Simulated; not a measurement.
# ScNb3: one candidate structure

Aim: relax ScNb3 from this start, A15 type (Pm-3n, No. 223), and see where it ends.

Program: an electronic-structure code. Level of theory: DFT PBE, scalar-relativistic, plane waves, PAW. These are calculated values, not measurements.

## Step 1: The starting structure

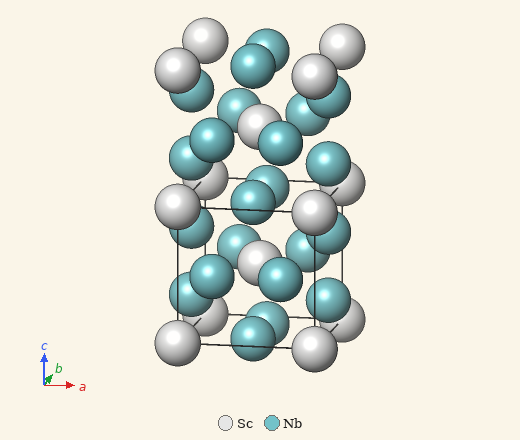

The starting structure, seen slightly off an axis (scandium white, niobium teal). 1×1×2 cells are drawn. Atoms on the faces are drawn again on the opposite ones.

Structure file:

```cif
data_structure
_symmetry_space_group_name_H-M 'P 1'
_symmetry_Int_Tables_number 1
_cell_length_a 5.1759
_cell_length_b 5.1759
_cell_length_c 5.1759
_cell_angle_alpha 90.000
_cell_angle_beta 90.000
_cell_angle_gamma 90.000
_cell_volume 138.66
loop_
_atom_site_label
_atom_site_type_symbol
_atom_site_fract_x
_atom_site_fract_y
_atom_site_fract_z
_atom_site_occupancy
Sc1 Sc 0.00000 0.00000 0.00000 1
Sc2 Sc 0.50000 0.50000 0.50000 1
Nb1 Nb 0.00000 0.50000 0.25000 1
Nb2 Nb 0.00000 0.50000 0.75000 1
Nb3 Nb 0.25000 0.00000 0.50000 1
Nb4 Nb 0.75000 0.00000 0.50000 1
Nb5 Nb 0.50000 0.75000 0.00000 1
Nb6 Nb 0.50000 0.25000 0.00000 1
```

## Step 2: A first look at the start

The input, input.yaml:

```yaml
crystal:
  lattice:
    - [5.1758579214, 0.0, 0.0]
    - [0.0, 5.1758579214, 0.0]
    - [0.0, 0.0, 5.1758579214]
  atoms:
    - { symbol: Sc, position: [0.0, 0.0, 0.0] }
    - { symbol: Sc, position: [0.5, 0.5, 0.5] }
    - { symbol: Nb, position: [0.0, 0.5, 0.25] }
    - { symbol: Nb, position: [0.0, 0.5, 0.75] }
    - { symbol: Nb, position: [0.25, 0.0, 0.5] }
    - { symbol: Nb, position: [0.75, 0.0, 0.5] }
    - { symbol: Nb, position: [0.5, 0.75, 0.0] }
    - { symbol: Nb, position: [0.5, 0.25, 0.0] }
basis:
  ecutwfc: 420
kpoints:
  mp_grid: { grid: [4, 4, 4] }
hamiltonian:
  xc: pbe
scf:
  occupations: { method: gaussian, width: 0.1 }
  lower_state_search: "off"
output:
  forces: true
  stress: true
  eigenvalues: true
```

Run with:

```bash
$ dft run input.yaml --threads 1 --pin off --max-ram 2560MiB --backend cpu --events-out ev --progress --plain --runs-dir out
```

Output (excerpt; [...] marks lines left out):

```text
[...]
SCF converged after 6 iterations
Free energy (F): -31583.157047 eV
[...]
E sigma→0 (E₀):  -31583.127331 eV
Entropy (-TS):   -0.059431 eV (-7.429 meV/atom)
Fermi energy:    17.417851 eV
[...]
--- Forces (eV/Å), atoms counted from 1 ---
  atom   1  Sc     0.00000000     0.00000000     0.00000000
  atom   2  Sc     0.00000000    -0.00000000    -0.00000000
  atom   3  Nb    -0.00000000     0.00000000    -0.00000000
  atom   4  Nb    -0.00000000     0.00000000    -0.00000000
  atom   5  Nb     0.00000000    -0.00000000     0.00000000
  atom   6  Nb    -0.00000000     0.00000000     0.00000000
  atom   7  Nb     0.00000000    -0.00000000     0.00000000
  atom   8  Nb    -0.00000000     0.00000000     0.00000000
[...]
--- Stress (GPa, compression-positive) ---
       15.711495       0.000000       0.000000
        0.000000      15.711495       0.000000
       -0.000000       0.000000      15.711495
  P = ⅓ Tr σ = 15.7115 GPa (157.115 kbar)
--- Band table (eV; the first three rows and the last of 10) ---
[...]
```

Run time: 2.5 s. Hardware: 1 thread of Intel Xeon 6975P-C (Granite Rapids), shared host; peak memory 0.46 GiB.

The probe gives pressure 15.7 GPa, largest force 0.00 eV/Å, gap on this mesh none (metal). With stress or forces this large, a rough relaxation on a coarse mesh goes ahead of the careful one.

[end of part 1 of 4]
